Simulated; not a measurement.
**COSSi: density, localisation and related maps**

```xyz
4

C    -0.2570    0.4753    0.5454
O    -1.0016    1.0235   -0.4631
S     0.5574    1.1651    1.7332
Si   -1.0474   -0.6817   -0.6393
```

Geometry: PBE0-D4/def2-TZVP.

Level of theory: isolated molecule in a Gaussian basis; Kohn-Sham density functional theory, functional PBE0.

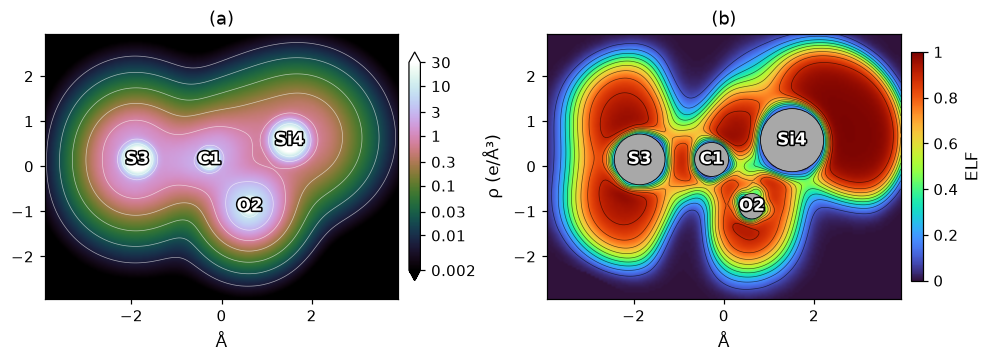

Figure 1. (a) total electron density; (b) ELF on the molecular plane. Grey discs cover the atomic cores in the ELF map.

Q: What do the fields say about this system?

A: The plane passes through C, O, S and Si nuclei.
C–O (1.37 Å): ρ is about 2.3 e/Å³ halfway, with its minimum of 2 e/Å³ about 0.5 Å from C; the ELF peaks at about 0.85 between the atoms, as expected for a polar covalent bond.
C–S (1.60 Å): the density is about 1.7 e/Å³ at the midpoint; the ELF peaks at about 0.90 between the atoms (a covalent bond).
Si–O (1.71 Å): ρ at the midpoint is about 1 e/Å³; the ELF peaks at about 0.85 between the atoms (a shared but strongly polarised pair).
C–Si (1.83 Å): ρ is about 0.89 e/Å³ halfway; the ELF peaks at about 0.80 between the atoms, as expected for a covalent bond.
The ELF also peaks beside O2, S3 and Si4, away from the bonds: lone-pair regions.

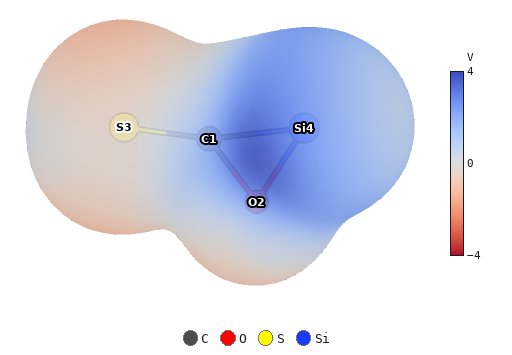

Figure 2. The molecular electrostatic potential painted on the density surface at 0.004 e/bohr³, seen at a tilt; red is negative and blue positive.

Q: Describe the electrostatic potential map.

A: The most negative region (about −1.3 V) lies over S3, the most positive (about +3.7 V) over Si4.

Q: How polar is the molecule by this calculation?

A: Its dipole moment is 3.47 D.

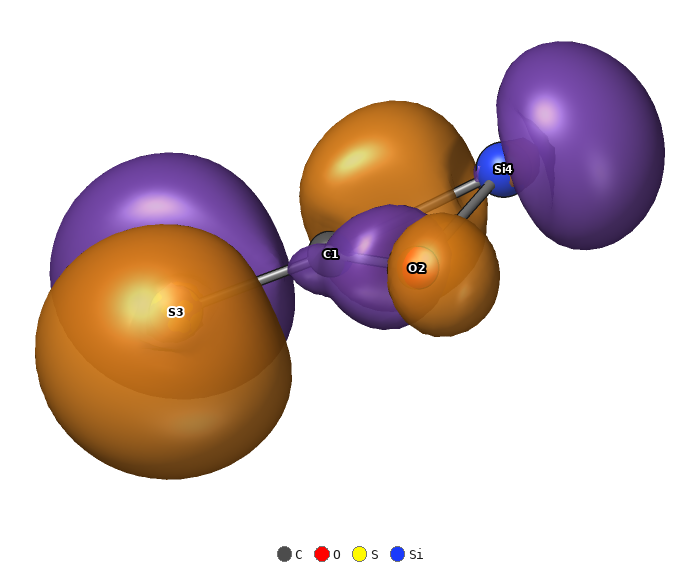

Figure 3. The HOMO at ±0.1 Å⁻³ᐟ² (orange and purple are the two phases), seen at an oblique angle.

Q: Where does this orbital lie, and at what energy?

A: It lies mainly on S3 (about 65 %), Si4 (about 15 %), C1 (about 10 %) and O2 (about 5 %); it is symmetric in the molecular plane (an in-plane orbital: σ, lone-pair or in-plane π type). Its energy is −6.30 eV.

The run behind this (4 atoms in its input) took 2.6 s of wall time on 2 threads of Arm Neoverse V2. Command: `dft run input.yaml --threads 2 --pin off --max-ram 4350MiB --events-out events.jsonl --progress --plain --runs-dir runs`. The host was shared, and the program was a development build.
